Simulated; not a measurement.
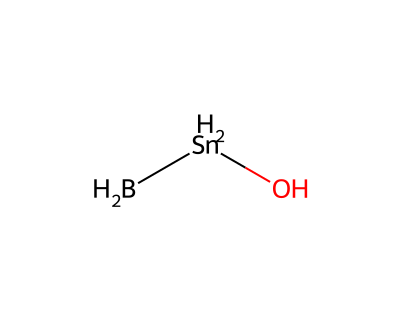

Simulated data, not a measurement (program: the program).

2D structure.

> Give its SMILES.

[BH2][SnH2][OH]

> Give the formula, hydrogens included.

BH5OSn.

> An optimisation with PBE-D4/def2-SVP gave a structure of which point group?

C1.

Cost: the run behind this (8 atoms in its input) took 22 s (wall time) on 2 threads of Arm Neoverse V2. The host was shared with other jobs. The program was a development build.
